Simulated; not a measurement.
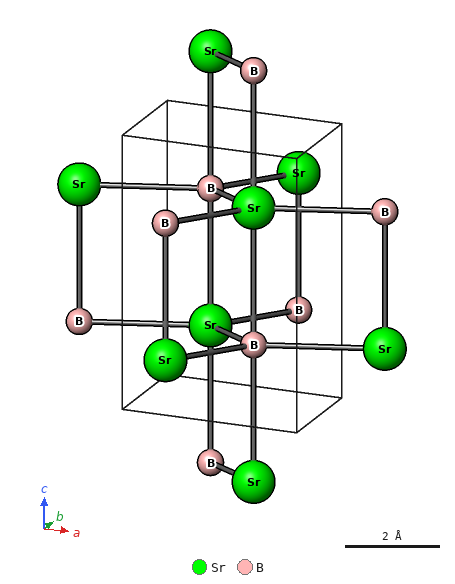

The crystal in a ball-and-stick representation, seen slightly off an axis. The parallelepiped is the conventional unit cell. Bonds that leave the box are completed with the atoms at their other ends. Cell: a = 4.95 Å, b = 4.95 Å, c = 5.93 Å, α = 90.00°, β = 90.00°, γ = 120.00°.

Provenance: a structure type filled with these elements by a generator (whether the compound takes this form wasn't checked). Earlier steps of the study, as a rule a relaxation of our own, may have changed the cell and positions, so they can lie some per cent off the listed ones. The program was used for an electronic-structure calculation on it.

> In words:

The formula is SrB. The symmetry is that of P6_3/mmc (No. 194), on a primitive hexagonal lattice. The cell comprises 2 formula units: 2 Sr, 2 B. Each Sr is bonded to five B in a trigonal bipyramidal arrangement at about 2.9 to 3.0 Å. The B atoms are each bonded to five Sr in a trigonal bipyramidal arrangement at about 2.9 to 3.0 Å. The bonds build a three-dimensional framework.

Method used: DFT PBE, scalar-relativistic, plane waves, PAW. It ran with wavefunction cutoff 420 eV, the zone sampled with 12×12×8 points, Gaussian smearing of 0.1 eV, no spin polarisation.

> Is it conducting or gapped at this level?

A metal: bands cross the Fermi level.

> How charged are the atoms, by the Bader scheme?

Sr +1.26 e; B -1.26 e.

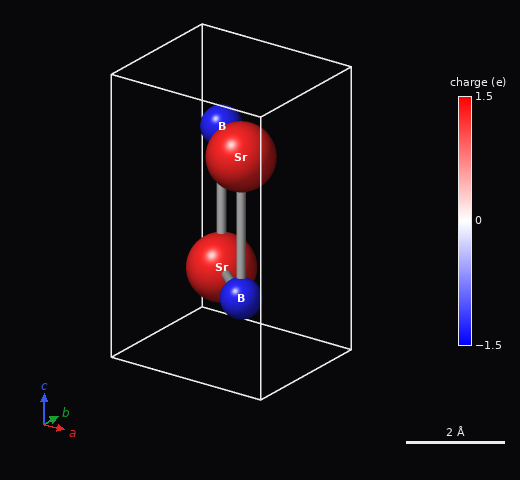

The atoms coloured by those charges. The run's cell of 4 atoms is drawn.

> Does this geometry sit at a stationary point of the energy?

Yes. All forces vanish to within 0.01 eV/Å. The pressure is 0.0 GPa, close to zero.

Cost: the PBE single point behind this (4 atoms in its input) took 1.7 min on one thread of Arm Neoverse N1, with a peak memory of 0.55 GiB. Command: `dft run input.yaml --threads 1 --pin off --max-ram 2560MiB --backend cpu --events-out ev --progress --plain --runs-dir out`. The host was shared, so the time is rough. The program was a development build.
